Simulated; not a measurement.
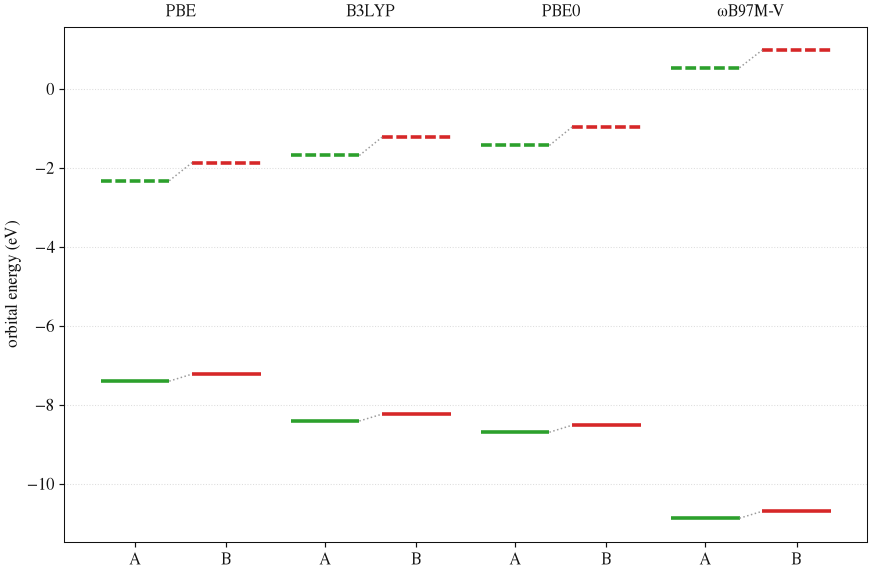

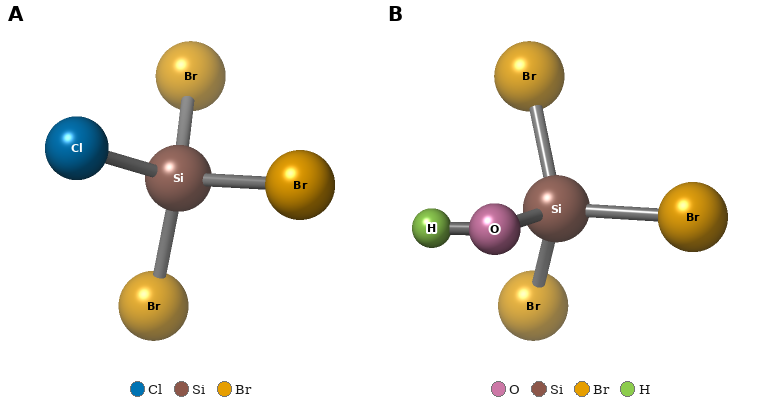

One change: A, SiBr₃Cl (SMILES Cl[Si](Br)(Br)Br), becomes B, SiHOBr₃ (SMILES O[Si](Br)(Br)Br). Cl on Si is replaced by OH. HOMO (solid) and LUMO (dashed) computed in def2-TZVPP at PBE0-D4/def2-TZVP geometries, both minima by their frequencies, gas phase. Empty levels above zero depend strongly on the basis.

### What does the change do to HOMO and LUMO?

PBE: the HOMO rises by 0.18 eV, the LUMO rises by 0.46 eV, and the separation goes from 5.07 to 5.36 eV. B3LYP: the HOMO rises by 0.17 eV, the LUMO rises by 0.47 eV, and the separation goes from 6.73 to 7.02 eV. PBE0: the HOMO rises by 0.18 eV, the LUMO rises by 0.47 eV, and the separation goes from 7.26 to 7.55 eV. ωB97M-V: the HOMO rises by 0.18 eV, the LUMO rises by 0.45 eV, and the separation goes from 11.41 to 11.68 eV.

### Do the functionals agree on the effect?

They agree on the direction for both levels; the HOMO shift lies between 0.17 and 0.18 eV and the LUMO shift between 0.45 and 0.47 eV, while the separations themselves differ by up to 6.3 eV between functionals.
